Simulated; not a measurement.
System: Ir(111).

The structure is that after relaxation.

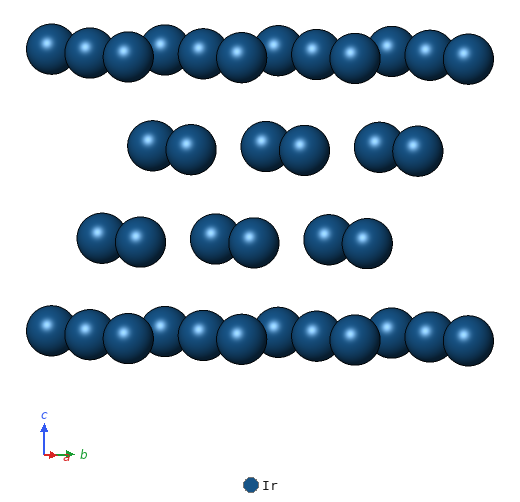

The structure (iridium blue). 2×3×1 cells are drawn. Some periodic images of atoms are drawn too.

The cell holds 4 atoms: 4 Ir. Its edges and angles: a = 2.715 Å, b = 2.715 Å, c = 24.651 Å, α = 90.0°, β = 90.0°, γ = 60.0°. Vacuum lies along c.

```
Ir
1.0
     2.71529    0.00000    0.00000
     1.35765    2.35151    0.00000
     0.00000    0.00000   24.65108
Ir
4
Direct
  0.00000 0.00000 0.36510
  0.33333 0.33333 0.45503
  0.66667 0.66667 0.54486
  0.00000 0.00000 0.63426
```

Method: plane-wave DFT, PBE, built-in PAW. Settings: cutoff 420 eV, 12×12×1 k-mesh, smearing width 0.1 eV, metal Ir, face 111, adsorbate Cs, site fcc, 4 layers, coverage 0. Values taken over the cell's volume include its vacuum.

Running mean over 2.217 Å of the planar mean; the ramp of the sawtooth is left out.

Q: What does the calculation give for the electron's electrostatic potential energy less the Fermi level against z?

In the vacuum the potential turns flat, and its height over the Fermi level, 5.49 eV, is the work function of the face beside that plateau.

Electron's electrostatic potential energy less the Fermi level against z:

```
z (Å)  electron's electrostatic potential energy less the Fermi level (eV)
    4                                                                 5.49
    5                                                                 5.49
    6                                                                 5.42
    7                                                                 4.28
    8                                                                -5.49
    9                                                                -12.7
   10                                                                -13.3
   11                                                                -13.5
   12                                                                -13.6
   13                                                                -13.6
   14                                                                -13.6
   15                                                                -13.3
   16                                                                -11.7
   17                                                               -0.753
   18                                                                 5.04
   19                                                                 5.46
   20                                                                 5.48
   21                                                                 5.49
```

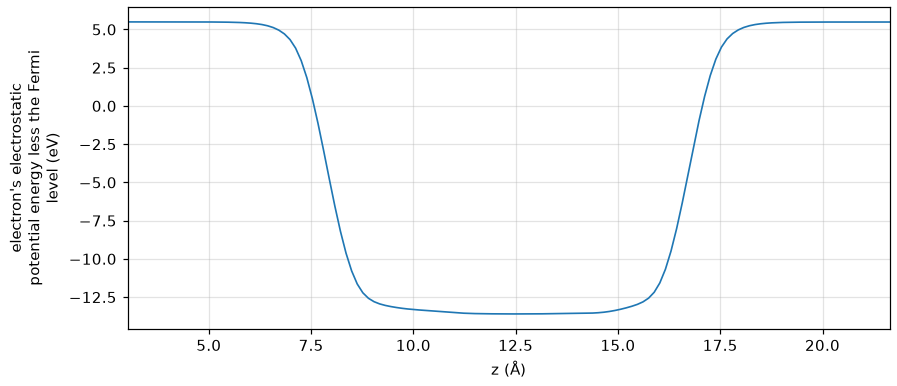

Electron's electrostatic potential energy less the Fermi level, plotted against z.

Measured cost of this study's runs, whether or not they are used above (PBE, cutoff 420 eV), all on 4 threads of Intel Xeon Platinum 8559C (Emerald Rapids), shared host:

| run | formula | atoms | k-mesh | wall time |
| --- | --- | --- | --- | --- |
| relaxation of atoms | Ir | 4 | 12×12×1 | 4.6 s |
| relaxation of atoms and DOS | CsIr16 | 17 | 6×6×1 | 85 s |

[Logs are printed without paths, hosts, clocks, repeated set-up lines and the standing remarks that a program may print on its own settings, such as how far it seeks lower states.]

[Hosts, paths, dates, database ids (printed as entryN), source tags and the programs' standing remarks are cut or masked in the printed files.]

[Maps of the electrostatic potential energy from the program leave out the sawtooth potential of an applied field or a dipole correction, so their vacuum need not be flat; planar profiles and work functions include it.]
